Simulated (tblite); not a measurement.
**Geometry relaxation of C$_{7}$H$_{13}$NSi$_{2}$ (part 1 of 2)**

- system: C$_{7}$H$_{13}$NSi$_{2}$
- method: GFN2-xTB geometry optimisation, gas phase (tblite 0.8.0)

It belongs to a series of runs on one base structure; here: H on Si replaced by nPr.

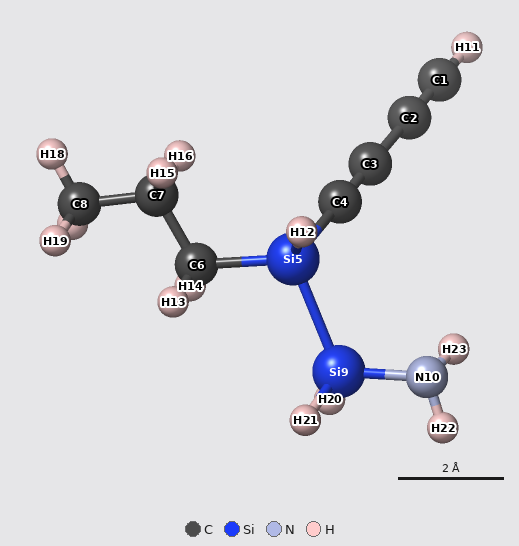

The starting structure (ball-and-stick view, seen at a tilt; atoms are numbered from 1 in the order of the input). Bond lengths as drawn: C–C 1.21 to 1.54 Å, C–H 1.07 to 1.11 Å, C–Si 1.86 to 1.89 Å, H–N 1.01 to 1.02 Å, H–Si 1.47 to 1.48 Å, N–Si 1.71 Å and Si–Si 2.33 Å.

The input:
```
{"job": {"kind": "relax", "xc": "GFN2-xTB", "basis": "xTB"}, "charge": 0, "multiplicity": 1}
C     -1.622700    -2.710600     4.358400
C     -1.317400    -1.946200     3.474700
C     -0.894000    -0.982900     2.365800
C     -0.586300    -0.215100     1.478600
Si    -0.093700     0.953400     0.123900
C      0.959600     0.098800    -1.188200
C      2.308500    -0.436800    -0.686300
C      3.102000    -1.095400    -1.799900
Si    -2.027900     1.721400    -0.925300
N     -3.139600     2.499400     0.118300
H     -1.916000    -3.380500     5.134800
H      0.670000     2.094700     0.687300
H      1.144100     0.814100    -1.988000
H      0.388700    -0.726800    -1.618300
H      2.904700     0.382100    -0.254300
H      2.145900    -1.171200     0.130500
H      2.542600    -1.939400    -2.226300
H      4.049000    -1.483800    -1.424800
H      3.307500    -0.383800    -2.601000
H     -2.783200     0.596000    -1.505600
H     -1.720900     2.695200    -2.000200
H     -3.952600     2.796300    -0.416800
H     -3.473100     1.848100     0.821500
```

The first line tells a small driver script what to run in tblite; the rest is the geometry in Å.

Run on 1 CPU thread, shared host.

Launched with:
```bash
OMP_NUM_THREADS=1 python <driver script> task.json out
```

The program's output:
```
step      E/eV     max force
  0    -757.43040    4.203
  1    -757.63483    4.167
  2    -757.84222    1.777
  3    -757.90448    1.690
  4    -757.95366    1.979
  5    -757.98409    0.533
  6    -758.00300    0.415
  7    -758.03033    0.612
  8    -758.05304    0.739
  9    -758.07968    0.498
 10    -758.09427    0.271
 11    -758.10195    0.184
 12    -758.10577    0.168
 13    -758.10885    0.147
 14    -758.11129    0.130
 15    -758.11330    0.117
 16    -758.11508    0.105
 17    -758.11670    0.085
 18    -758.11815    0.085
 19    -758.11947    0.088
 20    -758.12055    0.074
 21    -758.12143    0.085
 22    -758.12233    0.084
 23    -758.12337    0.075
 24    -758.12448    0.093
 25    -758.12546    0.073
 26    -758.12633    0.074
 27    -758.12730    0.083
 28    -758.12850    0.080
 29    -758.12981    0.077
 30    -758.13087    0.060
 31    -758.13154    0.057
 32    -758.13203    0.055
 33    -758.13252    0.049
 34    -758.13308    0.063
 35    -758.13372    0.057
 36    -758.13438    0.075
 37    -758.13497    0.065
 38    -758.13552    0.053
 39    -758.13612    0.058
 40    -758.13691    0.073
 41    -758.13784    0.081
 42    -758.13874    0.079
 43    -758.13953    0.078
 44    -758.14029    0.075
 45    -758.14106    0.068
 46    -758.14186    0.077
 47    -758.14273    0.070
 48    -758.14369    0.087
 49    -758.14466    0.094
 50    -758.14545    0.061
 51    -758.14598    0.044
 52    -758.14641    0.047
 53    -758.14690    0.070
 54    -758.14739    0.065
 55    -758.14778    0.043
 56    -758.14809    0.061
 57    -758.14841    0.058
 58    -758.14880    0.069
 59    -758.14917    0.040
 60    -758.14931    0.023
 61    -758.14941    0.020
 62    -758.14953    0.034
 63    -758.14969    0.034
 64    -758.14982    0.028
 65    -758.14991    0.020
 66    -758.14999    0.030
 67    -758.15008    0.039
 68    -758.15019    0.034
 69    -758.15029    0.021
 70    -758.15035    0.016
 71    -758.15041    0.018
 72    -758.15045    0.018
 73    -758.15050    0.016
 74    -758.15054    0.015
 75    -758.15060    0.019
 76    -758.15068    0.023
 77    -758.15075    0.018
 78    -758.15079    0.013
 79    -758.15082    0.012
 80    -758.15086    0.016
 81    -758.15091    0.021
 82    -758.15095    0.016
 83    -758.15099    0.014
 84    -758.15102    0.013
 85    -758.15105    0.016
 86    -758.15109    0.016
 87    -758.15112    0.011
 88    -758.15114    0.010
 89    -758.15116    0.013
 90    -758.15119    0.015
 91    -758.15121    0.011
 92    -758.15123    0.010
```

Trajectory as extended XYZ (Å, eV, eV/Å), 21 of the 93 frames kept, from step=0 to step=92:
```
23
Properties=species:S:1:pos:R:3:forces:R:3 step=0 energy=-757.43040
C    -1.6227   -2.7106    4.3584    0.0850   0.3060  -0.3520
C    -1.3174   -1.9462    3.4747    1.0720   2.3670  -2.7120
C    -0.8940   -0.9829    2.3658   -1.2020  -2.6470   3.0360
C    -0.5863   -0.2151    1.4786    0.0910  -0.3870   0.4480
Si   -0.0937    0.9534    0.1239   -0.6440   0.6540   0.1490
C     0.9596    0.0988   -1.1882    0.4190  -0.3480   0.1950
C     2.3085   -0.4368   -0.6863   -0.1630  -0.0440   0.4660
C     3.1020   -1.0954   -1.7999   -0.0070  -0.3270  -0.2350
Si   -2.0279    1.7214   -0.9253    0.8090  -0.4540  -0.6620
N    -3.1396    2.4994    0.1183   -0.7030   0.0420   0.2620
H    -1.9160   -3.3805    5.1348    0.1930   0.4180  -0.4900
H     0.6700    2.0947    0.6873    0.0340  -0.2700   0.1170
H     1.1441    0.8141   -1.9880    0.0270   0.0040  -0.1330
H     0.3887   -0.7268   -1.6183    0.0730  -0.0160  -0.0770
H     2.9047    0.3821   -0.2543   -0.2050  -0.1310  -0.1300
H     2.1459   -1.1712    0.1305   -0.0200   0.3350  -0.3950
H     2.5426   -1.9394   -2.2263    0.1230   0.2520   0.1020
H     4.0490   -1.4838   -1.4248   -0.0300   0.0670  -0.0330
H     3.3075   -0.3838   -2.6010   -0.0030  -0.0650   0.0710
H    -2.7832    0.5960   -1.5056    0.1390  -0.1280  -0.3190
H    -1.7209    2.6952   -2.0002   -0.1440  -0.1630   0.1790
H    -3.9526    2.7963   -0.4168    0.0830   0.1770   0.3790
H    -3.4731    1.8481    0.8215   -0.0260   0.3570   0.1330
23
Properties=species:S:1:pos:R:3:forces:R:3 step=5 energy=-757.98409
C    -1.6059   -2.6585    4.2982    0.1190   0.3140  -0.3650
C    -1.2901   -1.8960    3.4174   -0.0200  -0.0540   0.0550
C    -0.9240   -1.0388    2.4297    0.1490   0.3390  -0.3840
C    -0.5874   -0.2692    1.5446    0.1870   0.1700  -0.1580
Si   -0.1365    0.9409    0.1723    0.0160  -0.1140   0.0350
C     0.9612    0.0949   -1.1697   -0.0790  -0.0490   0.1270
C     2.3071   -0.4392   -0.6828   -0.1370   0.0370   0.1450
C     3.1023   -1.1003   -1.7998   -0.0220  -0.0600  -0.0630
Si   -2.0167    1.6998   -0.9461    0.0200  -0.2030  -0.0270
N    -3.1445    2.4832    0.1097   -0.1850  -0.0860   0.0160
H    -1.8857   -3.3127    5.0558   -0.0920  -0.2300   0.2640
H     0.6737    2.0702    0.7049   -0.0780  -0.2940   0.1570
H     1.1465    0.8045   -1.9850   -0.0680   0.0110   0.1430
H     0.3988   -0.7282   -1.6208    0.0270  -0.0120   0.0400
H     2.8936    0.3794   -0.2599   -0.0110   0.0350  -0.0020
H     2.1397   -1.1624    0.1196   -0.0150  -0.0070  -0.0100
H     2.5433   -1.9333   -2.2248    0.0100   0.0200   0.0160
H     4.0504   -1.4810   -1.4269    0.0100   0.0070   0.0090
H     3.3070   -0.3882   -2.5965    0.0080   0.0180  -0.0140
H    -2.7659    0.5813   -1.5415    0.1230  -0.1450  -0.3060
H    -1.7314    2.6881   -1.9940   -0.0460  -0.0370   0.0260
H    -3.9597    2.8184   -0.3893    0.0530   0.1450   0.1820
H    -3.4806    1.8740    0.8438    0.0310   0.1950   0.1130
23
Properties=species:S:1:pos:R:3:forces:R:3 step=9 energy=-758.07968
C    -1.5970   -2.6241    4.2579   -0.0860  -0.2090   0.2400
C    -1.2743   -1.8645    3.3798   -0.0090   0.0010   0.0110
C    -0.9103   -1.0068    2.3941   -0.0360  -0.1810   0.2000
C    -0.5363   -0.2461    1.5277    0.0230  -0.0320  -0.0110
Si   -0.1494    0.9255    0.1715   -0.0500   0.2800  -0.4090
C     0.9447    0.0851   -1.1417    0.1540  -0.0990  -0.2090
C     2.2946   -0.4376   -0.6696    0.1190  -0.0800  -0.0250
C     3.0947   -1.0979   -1.7960   -0.0140   0.0220   0.0270
Si   -2.0318    1.6512   -0.9545   -0.2460   0.0300  -0.1160
N    -3.1554    2.4466    0.0957   -0.0670  -0.0420   0.0630
H    -1.8739   -3.2899    5.0286    0.0640   0.1640  -0.1950
H     0.6610    1.9910    0.7608    0.1270   0.1400   0.1950
H     1.1276    0.8039   -1.9425   -0.0350   0.1080  -0.0550
H     0.4049   -0.7376   -1.6109   -0.1010  -0.0960   0.0170
H     2.8838    0.3864   -0.2598   -0.0380  -0.0240   0.0570
H     2.1324   -1.1678    0.1246    0.0470  -0.0060   0.0720
H     2.5408   -1.9330   -2.2237   -0.0040   0.0340   0.0330
H     4.0481   -1.4766   -1.4258   -0.0890   0.0330   0.0220
H     3.3062   -0.3871   -2.5951   -0.0600   0.0070   0.0550
H    -2.7231    0.5370   -1.6386    0.1000  -0.0360  -0.1100
H    -1.7482    2.6710   -1.9806   -0.0250  -0.0830   0.0770
H    -3.9627    2.8721   -0.3400    0.1360   0.0160   0.0250
H    -3.4811    1.9265    0.8969    0.0870   0.0530   0.0340
23
Properties=species:S:1:pos:R:3:forces:R:3 step=14 energy=-758.11129
C    -1.5958   -2.6184    4.2510    0.0190   0.0270  -0.0300
C    -1.2702   -1.8575    3.3738    0.0050  -0.0450   0.0550
C    -0.8987   -1.0025    2.3877    0.0250   0.0010  -0.0120
C    -0.5234   -0.2442    1.5156   -0.0530  -0.0170  -0.0430
Si   -0.1560    0.9442    0.1464    0.0510   0.0430   0.0150
C     0.9480    0.0768   -1.1550   -0.0460   0.0550   0.0360
C     2.2956   -0.4432   -0.6653   -0.0460   0.0350  -0.0080
C     3.0923   -1.0972   -1.7918   -0.0170   0.0260   0.0470
Si   -2.0678    1.6325   -0.9717    0.1130  -0.0350   0.0340
N    -3.1616    2.4290    0.0993    0.0630  -0.0200  -0.0150
H    -1.8706   -3.2801    5.0158   -0.0180  -0.0090   0.0080
H     0.6703    1.9807    0.8052   -0.0480  -0.0180  -0.0330
H     1.1222    0.8111   -1.9480    0.0260  -0.1110  -0.0630
H     0.3964   -0.7525   -1.6076    0.0250   0.0570  -0.0060
H     2.8752    0.3842   -0.2491   -0.0110  -0.0060   0.0130
H     2.1383   -1.1693    0.1357   -0.0200   0.0090  -0.0100
H     2.5365   -1.9295   -2.2182   -0.0120  -0.0150   0.0050
H     4.0423   -1.4737   -1.4197    0.0200  -0.0080   0.0030
H     3.2950   -0.3816   -2.5869   -0.0140   0.0120   0.0170
H    -2.6956    0.5107   -1.6956   -0.0190  -0.0330  -0.0550
H    -1.7608    2.6604   -1.9723   -0.0500   0.0280  -0.0350
H    -3.9487    2.8984   -0.3193   -0.0160   0.0310   0.0350
H    -3.4676    1.9486    0.9291    0.0230  -0.0090   0.0410
23
Properties=species:S:1:pos:R:3:forces:R:3 step=18 energy=-758.11815
C    -1.5937   -2.6181    4.2507    0.0030  -0.0110   0.0140
C    -1.2635   -1.8576    3.3755    0.0360   0.0180  -0.0380
C    -0.8894   -1.0044    2.3862   -0.0080  -0.0060  -0.0070
C    -0.5361   -0.2499    1.5014   -0.0080  -0.0020  -0.0100
Si   -0.1514    0.9538    0.1466   -0.0360  -0.0560  -0.0410
C     0.9442    0.0844   -1.1579    0.0560  -0.0370  -0.0170
C     2.2880   -0.4393   -0.6623    0.0350  -0.0130   0.0310
C     3.0889   -1.0949   -1.7842   -0.0090  -0.0010  -0.0130
Si   -2.0640    1.6221   -0.9769   -0.0320   0.0180  -0.0510
N    -3.1537    2.4190    0.1004    0.0170  -0.0250  -0.0040
H    -1.8747   -3.2797    5.0142   -0.0070   0.0100  -0.0080
H     0.6676    1.9846    0.8137   -0.0090   0.0170  -0.0050
H     1.1289    0.7911   -1.9722    0.0040   0.0140   0.0080
H     0.3953   -0.7466   -1.6075   -0.0410  -0.0110   0.0360
H     2.8697    0.3830   -0.2410   -0.0020   0.0400   0.0020
H     2.1345   -1.1665    0.1377   -0.0790  -0.0020   0.0100
H     2.5335   -1.9284   -2.2123    0.0070   0.0140   0.0220
H     4.0419   -1.4728   -1.4161   -0.0420   0.0320   0.0040
H     3.2868   -0.3767   -2.5783    0.0120  -0.0060   0.0040
H    -2.6888    0.5002   -1.7212    0.0350   0.0640   0.0440
H    -1.7777    2.6623   -1.9771   -0.0390  -0.0260   0.0090
H    -3.9386    2.9082   -0.3035    0.0580  -0.0320   0.0430
H    -3.4526    1.9536    0.9430    0.0510   0.0000  -0.0320
23
Properties=species:S:1:pos:R:3:forces:R:3 step=23 energy=-758.12337
C    -1.5880   -2.6152    4.2473    0.0010  -0.0040   0.0010
C    -1.2497   -1.8584    3.3715   -0.0140  -0.0170   0.0040
C    -0.8834   -1.0063    2.3791   -0.0040  -0.0200   0.0010
C    -0.5467   -0.2545    1.4859    0.0220   0.0010  -0.0040
Si   -0.1545    0.9503    0.1361    0.0050   0.0670  -0.0340
C     0.9472    0.0837   -1.1633   -0.0470   0.0120   0.0120
C     2.2854   -0.4373   -0.6543   -0.0410   0.0090  -0.0260
C     3.0850   -1.0914   -1.7773    0.0050   0.0060   0.0340
Si   -2.0629    1.6186   -0.9903    0.0390   0.0310   0.0240
N    -3.1371    2.4063    0.1029    0.0330   0.0250   0.0270
H    -1.8794   -3.2752    5.0095    0.0180   0.0280  -0.0260
H     0.6563    1.9857    0.8147   -0.0360  -0.0290  -0.0320
H     1.1359    0.7798   -1.9865   -0.0250  -0.0010   0.0350
H     0.3854   -0.7487   -1.5958    0.0350  -0.0160  -0.0080
H     2.8634    0.3897   -0.2328   -0.0260  -0.0430   0.0060
H     2.1099   -1.1634    0.1434    0.0280   0.0240  -0.0070
H     2.5297   -1.9257   -2.2022    0.0030   0.0040   0.0030
H     4.0370   -1.4656   -1.4089    0.0270  -0.0100   0.0140
H     3.2830   -0.3729   -2.5716   -0.0050  -0.0130   0.0150
H    -2.6774    0.5027   -1.7345   -0.0410  -0.0470  -0.0190
H    -1.8028    2.6627   -1.9859    0.0030   0.0370  -0.0470
H    -3.9186    2.9117   -0.2811   -0.0160   0.0070   0.0000
H    -3.4223    1.9505    0.9530    0.0350  -0.0500   0.0270
23
Properties=species:S:1:pos:R:3:forces:R:3 step=28 energy=-758.12850
C    -1.5808   -2.6120    4.2413    0.0070   0.0240  -0.0380
C    -1.2397   -1.8617    3.3613   -0.0110   0.0100  -0.0300
C    -0.8776   -1.0119    2.3652    0.0140   0.0240  -0.0400
C    -0.5494   -0.2580    1.4697    0.0030   0.0100   0.0050
Si   -0.1644    0.9555    0.1205   -0.0190  -0.0580   0.0510
C     0.9380    0.0821   -1.1662    0.0120  -0.0210  -0.0030
C     2.2725   -0.4345   -0.6499    0.0260  -0.0080   0.0460
C     3.0833   -1.0890   -1.7622    0.0000  -0.0150  -0.0210
Si   -2.0597    1.6288   -1.0087   -0.0540  -0.0220  -0.0520
N    -3.1077    2.4054    0.1179    0.0040   0.0060  -0.0090
H    -1.8789   -3.2660    5.0032    0.0060  -0.0230   0.0350
H     0.6363    1.9864    0.8031    0.0330   0.0470   0.0160
H     1.1303    0.7737   -1.9900   -0.0310   0.0070  -0.0310
H     0.3855   -0.7595   -1.5899   -0.0120  -0.0010  -0.0550
H     2.8477    0.3870   -0.2209    0.0110   0.0630   0.0140
H     2.0922   -1.1549    0.1491    0.0100  -0.0560   0.0300
H     2.5296   -1.9225   -2.1891    0.0110  -0.0430   0.0000
H     4.0375   -1.4595   -1.3935   -0.0190   0.0000   0.0300
H     3.2795   -0.3737   -2.5587    0.0150   0.0230  -0.0050
H    -2.6797    0.5000   -1.7421   -0.0100   0.0480   0.0180
H    -1.8272    2.6755   -2.0125    0.0000  -0.0080   0.0020
H    -3.8985    2.9089   -0.2523   -0.0090  -0.0220   0.0680
H    -3.3736    1.9270    0.9638    0.0120   0.0150  -0.0330
23
Properties=species:S:1:pos:R:3:forces:R:3 step=32 energy=-758.13203
C    -1.5757   -2.6083    4.2324   -0.0090  -0.0130   0.0050
C    -1.2358   -1.8632    3.3475   -0.0050  -0.0080  -0.0050
C    -0.8720   -1.0155    2.3506   -0.0220  -0.0090   0.0110
C    -0.5488   -0.2575    1.4577   -0.0070   0.0140   0.0060
Si   -0.1737    0.9571    0.1118    0.0370   0.0210  -0.0280
C     0.9322    0.0768   -1.1680    0.0000  -0.0070  -0.0180
C     2.2661   -0.4340   -0.6405   -0.0070  -0.0040  -0.0160
C     3.0813   -1.0888   -1.7511    0.0120   0.0030   0.0130
Si   -2.0642    1.6341   -1.0295    0.0280   0.0010   0.0380
N    -3.0827    2.4059    0.1269   -0.0300  -0.0050  -0.0060
H    -1.8738   -3.2584    4.9999    0.0220   0.0160  -0.0160
H     0.6262    1.9937    0.7965   -0.0040  -0.0060  -0.0200
H     1.1176    0.7673   -1.9956    0.0330  -0.0020   0.0060
H     0.3861   -0.7664   -1.5984   -0.0160  -0.0040   0.0010
H     2.8349    0.3938   -0.2097   -0.0130  -0.0100  -0.0150
H     2.0846   -1.1577    0.1576    0.0090   0.0080  -0.0050
H     2.5341   -1.9275   -2.1785    0.0120   0.0040   0.0140
H     4.0338   -1.4554   -1.3756    0.0080  -0.0040   0.0200
H     3.2794   -0.3723   -2.5468    0.0070  -0.0060   0.0060
H    -2.6875    0.5039   -1.7487   -0.0480   0.0100  -0.0250
H    -1.8456    2.6836   -2.0328    0.0010  -0.0150   0.0060
H    -3.8883    2.9043   -0.2144   -0.0350   0.0250   0.0100
H    -3.3329    1.9114    0.9675    0.0280  -0.0070   0.0190
23
Properties=species:S:1:pos:R:3:forces:R:3 step=37 energy=-758.13497
C    -1.5737   -2.6076    4.2227    0.0130   0.0110  -0.0160
C    -1.2362   -1.8671    3.3332   -0.0050   0.0120  -0.0030
C    -0.8762   -1.0169    2.3373   -0.0060   0.0210  -0.0240
C    -0.5518   -0.2500    1.4519   -0.0050   0.0060  -0.0070
Si   -0.1712    0.9589    0.0994   -0.0570  -0.0090   0.0110
C     0.9289    0.0689   -1.1760   -0.0040   0.0150   0.0080
C     2.2598   -0.4362   -0.6381    0.0000   0.0010   0.0100
C     3.0859   -1.0897   -1.7385    0.0120  -0.0180  -0.0040
Si   -2.0662    1.6375   -1.0356   -0.0610  -0.0060  -0.0210
N    -3.0762    2.4042    0.1320    0.0010  -0.0120   0.0230
H    -1.8613   -3.2519    4.9973   -0.0010  -0.0240   0.0140
H     0.6211    2.0017    0.7818    0.0150  -0.0050  -0.0200
H     1.1223    0.7608   -2.0001    0.0210  -0.0160  -0.0230
H     0.3801   -0.7724   -1.6072    0.0110   0.0060   0.0050
H     2.8198    0.3970   -0.2080    0.0090   0.0090   0.0000
H     2.0824   -1.1576    0.1623   -0.0250   0.0010   0.0060
H     2.5443   -1.9316   -2.1649    0.0050  -0.0160  -0.0120
H     4.0347   -1.4533   -1.3517    0.0280   0.0060   0.0040
H     3.2852   -0.3746   -2.5348    0.0290  -0.0120  -0.0020
H    -2.7144    0.5195   -1.7586    0.0000   0.0230   0.0120
H    -1.8573    2.6829   -2.0446    0.0160   0.0070   0.0100
H    -3.8939    2.9058   -0.1774    0.0250  -0.0360   0.0060
H    -3.2906    1.8986    0.9761   -0.0220   0.0340   0.0250
23
Properties=species:S:1:pos:R:3:forces:R:3 step=41 energy=-758.13784
C    -1.5673   -2.6050    4.2092    0.0060  -0.0120   0.0180
C    -1.2364   -1.8662    3.3153   -0.0110   0.0090   0.0110
C    -0.8837   -1.0144    2.3175   -0.0120  -0.0120   0.0280
C    -0.5573   -0.2397    1.4401   -0.0210  -0.0090  -0.0140
Si   -0.1857    0.9625    0.0817    0.0500   0.0200  -0.0480
C     0.9247    0.0653   -1.1831    0.0160  -0.0010  -0.0240
C     2.2518   -0.4379   -0.6338    0.0140   0.0070   0.0130
C     3.0941   -1.0948   -1.7219   -0.0060   0.0130   0.0070
Si   -2.0846    1.6400   -1.0485    0.0500   0.0140   0.0330
N    -3.0660    2.3960    0.1469    0.0170   0.0200   0.0300
H    -1.8459   -3.2472    4.9915    0.0160   0.0200  -0.0500
H     0.6171    2.0049    0.7587   -0.0230  -0.0220  -0.0350
H     1.1346    0.7461   -2.0124   -0.0330   0.0130  -0.0130
H     0.3772   -0.7774   -1.6124    0.0050  -0.0090  -0.0040
H     2.8037    0.4007   -0.2054    0.0310   0.0100   0.0220
H     2.0685   -1.1541    0.1691   -0.0180  -0.0140   0.0180
H     2.5591   -1.9395   -2.1514    0.0280  -0.0240   0.0030
H     4.0431   -1.4480   -1.3236   -0.0210  -0.0110   0.0060
H     3.3006   -0.3833   -2.5194    0.0140   0.0010  -0.0080
H    -2.7446    0.5388   -1.7730   -0.0460  -0.0610  -0.0260
H    -1.8688    2.6851   -2.0545    0.0000   0.0410   0.0070
H    -3.8915    2.8990   -0.1325   -0.0320  -0.0010  -0.0200
H    -3.2476    1.8960    1.0009   -0.0270   0.0090   0.0460
```

Run time: the GFN2-xTB geometry optimisation behind this (23 atoms in its input) took 1.9 s of wall time on one thread of Arm Neoverse N1, with a peak memory of 0.18 GiB. The machine was shared with other jobs, which can slow a run.
